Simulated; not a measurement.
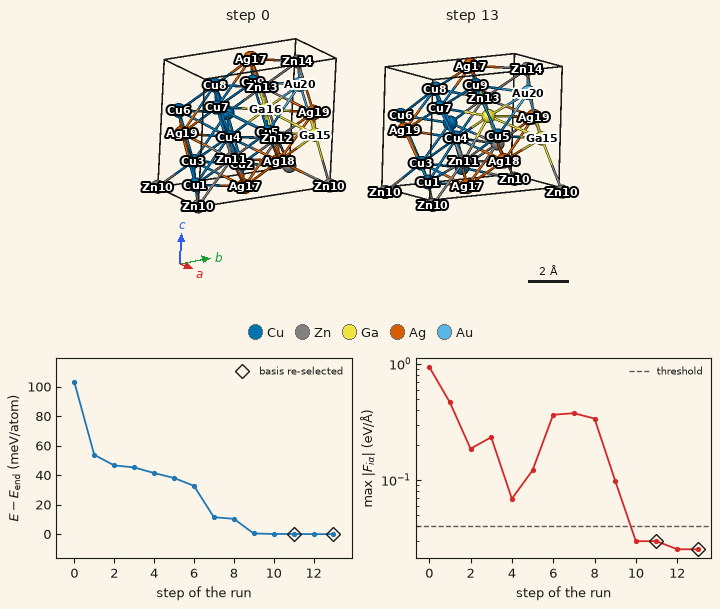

First and last geometry of a relaxation of solid Zn5Ga2Cu9Ag3Au (a generated structure, set up in P1) (coarse preliminary run), with the history of the run. The picture is a ball-and-stick view of the cell of the calculation, seen slightly off an axis.

Case: elements placed on the bcc lattice with unlike neighbours.

These are results of DFT r2SCAN, scalar-relativistic, plane waves, PAW, not measurements.

Input file:
```yaml
crystal:
  lattice:
    - [-4.62641544, 4.62641544, -1.54213848]
    - [-4.62641544, -1.54213848, 4.62641544]
    - [1.54213848, 4.62641544, 4.62641544]
  atoms:
    - { symbol: Cu, position: [0.6004102191, 0.0969825516, 0.0971909975] }
    - { symbol: Cu, position: [0.1002774668, 0.6011540851, 0.1017477397] }
    - { symbol: Cu, position: [0.1964534194, 0.2000591864, 0.2021706209] }
    - { symbol: Cu, position: [0.3983943695, 0.3972335016, 0.390326101] }
    - { symbol: Cu, position: [0.0038247636, 0.5013414371, 0.5046156428] }
    - { symbol: Cu, position: [0.098616581, 0.1005859023, 0.60080033] }
    - { symbol: Cu, position: [0.6964651186, 0.2010564309, 0.7004257541] }
    - { symbol: Cu, position: [0.2977485972, 0.3020270091, 0.7966474673] }
    - { symbol: Cu, position: [0.9042752606, 0.4025954609, 0.8978707829] }
    - { symbol: Zn, position: [0.0046770478, 0.9978931192, 0.0062822859] }
    - { symbol: Zn, position: [0.7990810627, 0.3015583181, 0.2978328874] }
    - { symbol: Zn, position: [0.2925618761, 0.8048240398, 0.3001526874] }
    - { symbol: Zn, position: [0.1980058786, 0.6986607416, 0.7015628862] }
    - { symbol: Zn, position: [0.4011724085, 0.89791439, 0.9004361398] }
    - { symbol: Ga, position: [0.8988764019, 0.9019371097, 0.4027403934] }
    - { symbol: Ga, position: [0.5938834554, 0.6064751919, 0.6022608315] }
    - { symbol: Ag, position: [0.4967407583, 0.5061747387, 0.0014728479] }
    - { symbol: Ag, position: [0.6968398293, 0.6985009424, 0.2007945361] }
    - { symbol: Ag, position: [0.5022029162, 0.0053591487, 0.4992645693] }
    - { symbol: Au, position: [0.8000754331, 0.7965580813, 0.7990667139] }
  symmetry: { detect: false }
basis:
  ecutwfc: 500
kpoints:
  mp_grid: { grid: [2, 2, 2], shift: [0.5, 0.5, 0.5] }
hamiltonian:
  xc: r2scan
scf:
  occupations: { method: gaussian, width: 0.1 }
  lower_state_search: "off"
output:
  forces: true
  stress: true
  eigenvalues: true
relax:
  adjacent_minimum: "off"
  f_tol: 0.04
  max_steps: 50
  cell: { stress_tol: 0.3 }
```

Run as
```bash
dft run input.yaml --threads 4 --pin off --max-ram 9216MiB --backend cpu --events-out ev --progress --plain --runs-dir out
```

What do the curves and the structures tell?

It converged. Ga16 moves most relative to the cell: 0.65 Å along [2 −1 0]. By element the largest moves are Ga 0.65 Å, Cu 0.59 Å, Ag 0.57 Å, Zn 0.51 Å, Au 0.36 Å. The drawn cell changes as follows: a 6.722 → 6.950 Å (+3.4 %), b 6.722 → 6.527 Å (−2.9 %), c 6.722 → 6.508 Å (−3.2 %), α 80.9° → 84.5°, β 80.9° → 74.3°, γ 80.9° → 74.4°; the volume changes by −6.7 %. Near-neighbour distances that change, for instance: Zn11–Ag19 3.055 → 4.003 Å, Cu6–Zn14 3.099 → 4.046 Å, Cu1–Zn12 3.090 → 3.925 Å, Cu5–Cu7 3.114 → 3.922 Å. New near contacts form, among them: Cu4–Zn13 (3.14 → 2.54 Å), Cu9–Ga16 (3.12 → 2.52 Å). The space group stays P1 (No. 1). After 11 accepted moves (13 points after the start) the energy has fallen by 103 meV per atom. Largest force component: 0.94 eV/Å at the start, 0.025 eV/Å at the end. The pressure goes from −6.63 to 0.11 GPa. The SCF was repeated twice at an unchanged geometry on a basis and grid sized afresh for the cell, which shifted the energy by less than 0.05 meV per atom at most.

```json
{"step": "0", "E − E(0), meV/atom": "0.00", "largest force component, eV/Å": "0.9407", "pressure, GPa": "-6.63", "volume, Å³/atom": "14.670", "note": ""}
{"step": "1", "E − E(0), meV/atom": "-49.35", "largest force component, eV/Å": "0.4653", "pressure, GPa": "-0.18", "volume, Å³/atom": "13.704", "note": ""}
{"step": "2", "E − E(0), meV/atom": "-56.53", "largest force component, eV/Å": "0.1859", "pressure, GPa": "0.88", "volume, Å³/atom": "13.590", "note": ""}
{"step": "3", "E − E(0), meV/atom": "-57.90", "largest force component, eV/Å": "0.2335", "pressure, GPa": "1.36", "volume, Å³/atom": "13.588", "note": ""}
{"step": "4", "E − E(0), meV/atom": "-61.70", "largest force component, eV/Å": "0.0690", "pressure, GPa": "-0.55", "volume, Å³/atom": "13.768", "note": ""}
{"step": "5", "E − E(0), meV/atom": "-65.09", "largest force component, eV/Å": "0.1211", "pressure, GPa": "-0.22", "volume, Å³/atom": "13.761", "note": ""}
{"step": "6", "E − E(0), meV/atom": "-70.38", "largest force component, eV/Å": "0.3646", "pressure, GPa": "0.88", "volume, Å³/atom": "13.678", "note": ""}
{"step": "7", "E − E(0), meV/atom": "-91.69", "largest force component, eV/Å": "0.3756", "pressure, GPa": "1.29", "volume, Å³/atom": "13.574", "note": ""}
{"step": "8", "E − E(0), meV/atom": "-92.78", "largest force component, eV/Å": "0.3379", "pressure, GPa": "0.37", "volume, Å³/atom": "13.653", "note": ""}
{"step": "9", "E − E(0), meV/atom": "-102.72", "largest force component, eV/Å": "0.0987", "pressure, GPa": "0.06", "volume, Å³/atom": "13.688", "note": ""}
{"step": "10", "E − E(0), meV/atom": "-103.07", "largest force component, eV/Å": "0.0298", "pressure, GPa": "-0.04", "volume, Å³/atom": "13.690", "note": ""}
{"step": "11", "E − E(0), meV/atom": "-103.05", "largest force component, eV/Å": "0.0298", "pressure, GPa": "-0.06", "volume, Å³/atom": "13.690", "note": "same geometry, new basis"}
{"step": "12", "E − E(0), meV/atom": "-103.17", "largest force component, eV/Å": "0.0254", "pressure, GPa": "0.11", "volume, Å³/atom": "13.681", "note": ""}
{"step": "13", "E − E(0), meV/atom": "-103.17", "largest force component, eV/Å": "0.0253", "pressure, GPa": "0.11", "volume, Å³/atom": "13.681", "note": "same geometry, new basis"}
```

Limits of the set-up: the k-point mesh may be coarse for a cell with partly filled bands.

The r2SCAN cell relaxation behind this (20 atoms in its input) needed 7.7 min on 4 threads of Arm Neoverse V2, with a peak memory of 2.1 GiB. The host was shared with other jobs. The program was a development build.
